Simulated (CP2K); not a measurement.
# CH3F2N (SMILES NC(F)F): a chain of runs

We compute a geometry optimisation (GFN2-xTB), then a geometry optimisation, then a band of images between two shapes (GFN2-xTB) of CH3F2N. 

The results are computed with CP2K 2026.2.

2 further runs of the same task are left out: 2 set aside as unsound or not needed.

### Step 1. Starting point

CH3F2N: 7 atoms, total charge 0, spin state singlet. SMILES: `NC(F)F`. The coordinates come from a GFN2-xTB relaxation. This is one conformer, not always the lowest. The run starts from this shape.

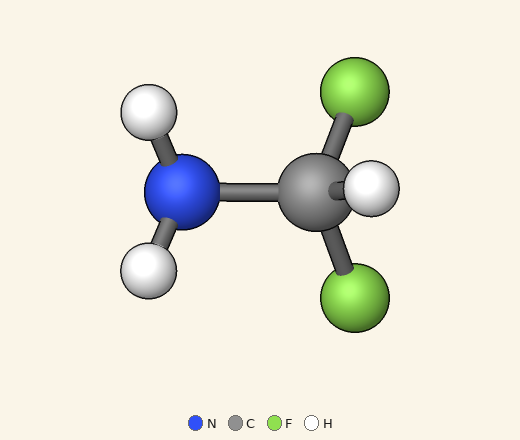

Viewed from a chosen angle; nitrogen blue, carbon grey, fluorine green, hydrogen white.

### Step 2. A structure relaxation at GFN2-xTB (run 1)

mol.inp reads:

```
&GLOBAL
 PROJECT mol
 RUN_TYPE GEO_OPT
 PRINT_LEVEL LOW
&END GLOBAL

&FORCE_EVAL
 METHOD QS
 &DFT
  CHARGE 0
  MULTIPLICITY 1
  ! Quickstep
  &QS
   METHOD XTB
   EPS_DEFAULT 1.0E-10
   &XTB
    GFN_TYPE TBLITE
    &TBLITE
     METHOD GFN2
    &END TBLITE
    CHECK_ATOMIC_CHARGES F
   &END XTB
  &END QS
  &POISSON
   PERIODIC NONE
   POISSON_SOLVER ANALYTIC
  &END POISSON
  ! SCF settings
  &SCF
   SCF_GUESS ATOMIC
   EPS_SCF 1.0E-06
   MAX_SCF 150
   ADDED_MOS 4
   &DIAGONALIZATION
    ALGORITHM STANDARD
   &END DIAGONALIZATION
   &MIXING
    METHOD DIRECT_P_MIXING
    ALPHA 0.4
   &END MIXING
  &END SCF
  ! extra output
  &PRINT
   &MOMENTS
    PERIODIC F
    REFERENCE COM
    MAX_MOMENT 1
   &END MOMENTS
   &MULLIKEN OFF
   &END MULLIKEN
   &HIRSHFELD OFF
   &END HIRSHFELD
  &END PRINT
 &END DFT
 ! structure
 &SUBSYS
  &CELL
   ABC [angstrom] 12.4 12.8 11.7
   PERIODIC NONE
  &END CELL
  &COORD
   UNIT bohr
   N     -0.1981756     1.5581548    -0.6719299
   C      0.1576976    -0.9457512     0.1860624
   F      2.4875221    -1.7469951    -0.4886454
   F     -1.5211917    -2.4836293    -0.9718484
   H      1.0802430     2.7615135     0.0757024
   H     -1.9828329     2.1676859    -0.3826506
   H     -0.0232814    -1.3109597     2.2533094
  &END COORD
  &TOPOLOGY
   &CENTER_COORDINATES
   &END CENTER_COORDINATES
  &END TOPOLOGY
 &END SUBSYS
&END FORCE_EVAL

! ionic moves
&MOTION
 &GEO_OPT
  OPTIMIZER BFGS
  MAX_ITER 100
  MAX_FORCE 4.5E-04
  RMS_FORCE 3.0E-04
 &END GEO_OPT
 &PRINT
  &TRAJECTORY
   &EACH
    GEO_OPT 1
   &END EACH
  &END TRAJECTORY
  &FORCES ON
   &EACH
    GEO_OPT 1
   &END EACH
  &END FORCES
  &RESTART OFF
  &END RESTART
  &RESTART_HISTORY OFF
  &END RESTART_HISTORY
 &END PRINT
&END MOTION
```

The run is started by

```sh
$ OMP_NUM_THREADS=1 cp2k.psmp mol.inp > mol.out
```

Output (excerpt; [...] marks lines left out):

```text
CP2K| version string:                                       CP2K version 2026.2
[...]
 GLOBAL| Method name                                                        CP2K
[...]
 GLOBAL| Run type                                                        GEO_OPT
[...]
                             - Atoms:                                          7
[...]
                             - Spherical basis functions:                     19
[...]
 Number of electrons:                                                         26
[...]
  *** SCF run converged in    11 steps ***
[...]
 ENERGY| Total FORCE_EVAL ( QS ) energy [hartree]            -16.045482338358948
[...]
 OPT| Step number                                                              0
[...]
 OPT| Total energy [hartree]                                      -16.0454823384
[...]
 OPT| Step number                                                              1
[...]
 OPT| Total energy [hartree]                                      -16.0454827062
[...]
 ***                    GEOMETRY OPTIMIZATION COMPLETED                      ***
[...]
  *** SCF run converged in     1 steps ***
[...]
  Fermi energy:                                                -0.01711813787379
[...]
 TB_DIPOLE| Moment [Debye]         -0.63323593       2.25571044       1.60306102
 TB_DIPOLE| Derivative [a.u.]       0.00000000       0.00000000       0.00000000
 ENERGY| Total FORCE_EVAL ( QS ) energy [hartree]            -16.045482706230782
[...]
```

Wall time 0.86 s (1 thread of Intel Xeon Platinum 8488C (Sapphire Rapids), shared host); peak memory 0.19 GiB.

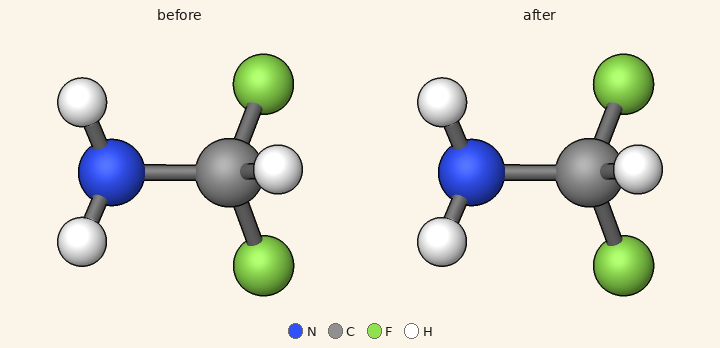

Before and after, at one scale.

After the run. Bond lengths: N1–C2 1.413 Å, C2–F3 1.352 Å, C2–F4 1.352 Å, N1–H5 1.010 Å, N1–H6 1.010 Å, C2–H7 1.115 Å. Angles: N1–C2–F3 109.4°, N1–C2–F4 109.4°, F3–C2–F4 106.9°, N1–C2–H7 117.7°, F3–C2–H7 106.4°, F4–C2–H7 106.5°, C2–N1–H5 112.1°, C2–N1–H6 112.1°, H5–N1–H6 111.5°.

(Continued in part 2 of 3.)
